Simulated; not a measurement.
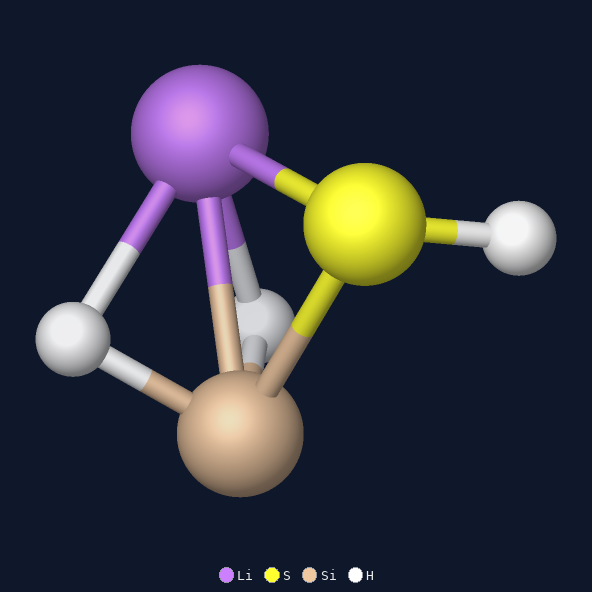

The geometry was computed by an optimisation with PBE0-D4/def2-TZVP. No frequency run is at hand to confirm it as a minimum. Method: RKS PBE0-D4/def2-TZVPP.

Predict the main results.

The species is H3LiSSi.
- HOMO energy (Kohn–Sham orbital): −5.71 eV
- LUMO energy (Kohn–Sham orbital): −1.15 eV
- HOMO–LUMO gap: 4.55 eV

Cost: the PBE0-D4/def2-TZVPP run behind this (6 atoms in its input) needed 2.1 s (wall time) on 2 threads of Arm Neoverse V1. The host was shared with other jobs. The program was a development build.
